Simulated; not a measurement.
C21H15CoO6 (Co(trop)3)

```
atom    x (Å)    y (Å)    z (Å)
  Co  -0.0035  -0.0016   0.0048
   O   0.0839  -0.0024   1.8810
   C   1.2923  -0.0101   2.3190
   C   1.5139  -0.0099   3.7144
   C   2.7048  -0.0193   4.4361
   C   4.0285  -0.0304   3.9830
   C   4.4637  -0.0358   2.6533
   C   3.7261  -0.0324   1.4721
   C   2.3279  -0.0209   1.2693
   O   1.8737  -0.0171   0.0668
   H   0.5800  -0.0014   4.2861
   H   2.5795  -0.0166   5.5249
   H   4.8074  -0.0355   4.7515
   H   5.5507  -0.0447   2.5133
   H   4.2852  -0.0387   0.5307
   O  -1.8800   0.0810   0.0092
   C  -2.3209   1.2884   0.0146
   C  -3.7169   1.5067   0.0159
   C  -4.4413   2.6960   0.0220
   C  -3.9913   4.0208   0.0274
   C  -2.6627   4.4592   0.0300
   C  -1.4798   3.7243   0.0289
   C  -1.2738   2.3265   0.0224
   O  -0.0702   1.8752   0.0204
   H  -4.2864   0.5715   0.0114
   H  -5.5298   2.5681   0.0211
   H  -4.7617   4.7979   0.0301
   H  -2.5252   5.5465   0.0345
   H  -0.5396   4.2856   0.0325
   O  -0.0022  -1.8780  -0.0790
   C  -0.0098  -2.3182  -1.2867
   C  -0.0039  -3.7140  -1.5058
   C  -0.0131  -4.4379  -2.6954
   C  -0.0304  -3.9872  -4.0199
   C  -0.0430  -2.6584  -4.4575
   C  -0.0418  -1.4759  -3.7220
   C  -0.0261  -1.2706  -2.3242
   O  -0.0240  -0.0672  -1.8722
   H   0.0097  -4.2841  -0.5710
   H  -0.0053  -5.5264  -2.5681
   H  -0.0343  -4.7572  -4.7974
   H  -0.0564  -2.5203  -5.5447
   H  -0.0536  -0.5354  -4.2827
```

Geometry: r2SCAN-D4/def2-SVP; not at a stationary point (largest force 0.6 eV/Å).

Method: RKS PBE0-D4/def2-TZVP.

Question: What can the converged electron density and electron localisation function tell about the bonding?

Answer: C–O (1.29 Å): ρ at the midpoint is about 2.8 e/Å³; the ELF peaks at about 0.85 between the atoms, as expected for a short, strongly polar bond.
C–C (1.41 Å): the density is about 2.1 e/Å³ at the midpoint; the ELF peaks at about 0.95 between the atoms: a covalent bond.
Co–O (1.88 Å): the density is about 0.72 e/Å³ at the midpoint; the ELF peaks at about 0.90 in the valence shell of O, 0.6 Å from its nucleus, and is about 0.25 at the midpoint.
C–H (1.09 Å): ρ is about 2 e/Å³ halfway; the ELF climbs to about 1 towards the hydrogen, as it does in any bond to H: an ordinary covalent bond to hydrogen.

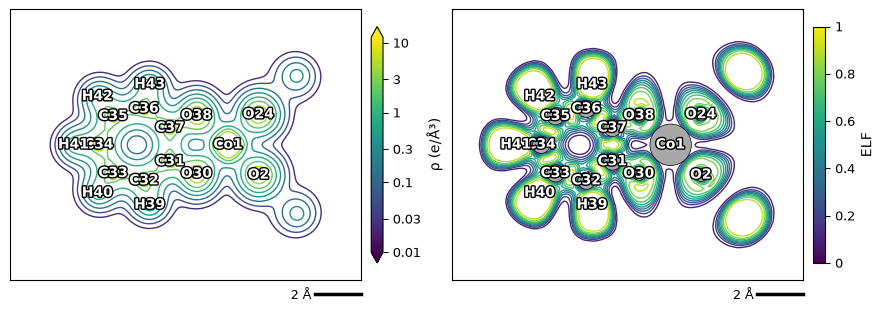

Computed electron density and electron localisation function on the plane of atoms O2, Co1 and O24, in this order. Grey discs cover the atomic cores in the ELF map. 

Timing: the PBE0-D4/def2-TZVP single point behind this (43 atoms in its input) needed 11 s of wall time on one NVIDIA H100 GPU, with 4 threads of AMD EPYC 7R13. The command was `dft run in.yaml --threads 4 --pin off --events-out ev --progress --plain --max-ram 46080MiB --backend cuda --devices 0, --max-vram 37GiB`. The host and GPU were shared, so the time is rough. The program was a development build.
